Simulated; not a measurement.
# Run report: AlH2SeCl, single-point calculation

System: AlH2SeCl.
Method: PBE/def2-SVP, RKS, dispersion D4.

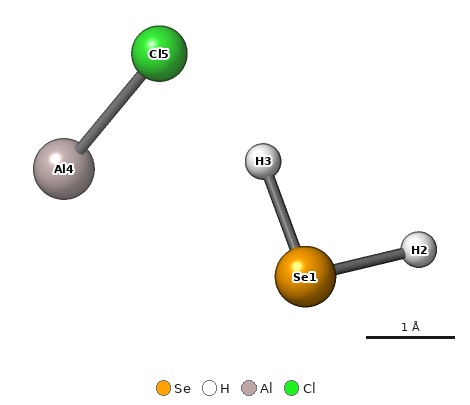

The input geometry (ball-and-stick view, seen at a tilt; atoms are numbered from 1 in the order of the input). Sticks mark near contacts. Bond lengths as drawn: Al–Cl 2.13 Å and H–Se 1.44 Å.

### Key numbers

```csv
quantity,value
outcome,converged
total energy,−3104.222852 hartree
SCF energy,−3104.218497 hartree
dispersion energy,−0.004355 hartree
basis functions,78
SCF solution under orbital rotations,stable
hardware,"1 thread of Intel Xeon @ 2.70GHz, 189 GiB of memory available, shared host"
wall time,1.4 s
peak memory,0.12 GiB
```

### Input file
```yaml
crystal:
  periodic: [false, false, false]
  atoms:
    - {symbol: Se, position_ang: [0.549910, -0.269430, 0.274820]}
    - {symbol: H, position_ang: [0.044450, 1.070610, 0.141020]}
    - {symbol: H, position_ang: [-0.594360, -0.801190, -0.415830]}
    - {symbol: Al, position_ang: [0.303870, -1.747710, -4.096240]}
    - {symbol: Cl, position_ang: [-1.340500, -1.399820, -2.787660]}
basis:
  gaussian: {orbitals: def2-SVP}
hamiltonian: {xc: pbe, dispersion: d4}
```

Run as:
```bash
dft run input.yaml --threads 1 --pin off --max-ram 2610MiB --events-out events.jsonl --progress --plain --runs-dir runs
```

### The program's output
```
Functional definition: PBE
  name "PBE"
  parameter kappa = 0.804
  parameter beta = 0.06672455060314922
  exchange = pbe_x(kappa = kappa, mu = beta*pi^2/3)
  correlation = pbe_c(beta = beta)
850 factors; their error is unknown
mean field evaluation 1: about -84469.4372 eV, gradient 1.7e1 eV
mean field evaluation 2: about -84468.4092 eV, gradient 2.4e1 eV
mean field evaluation 4: about -84470.2076 eV, gradient 9.0e-1 eV
mean field evaluation 8: about -84470.0885 eV, gradient 2.1e-2 eV
mean field -84470.08848478 eV, -3104.2184959333 hartree, gradient 7.8e-5 eV, S^2 0.000000; 0 other end points of the search recorded, 0 dependent functions left out
reference -84470.08851836 eV, -3104.2184971673 hartree; 33, 33 occupied and 45, 45 virtual orbitals, 850 factors
Total energy: -84470.20701358 eV, -3104.2228517863 hartree
```
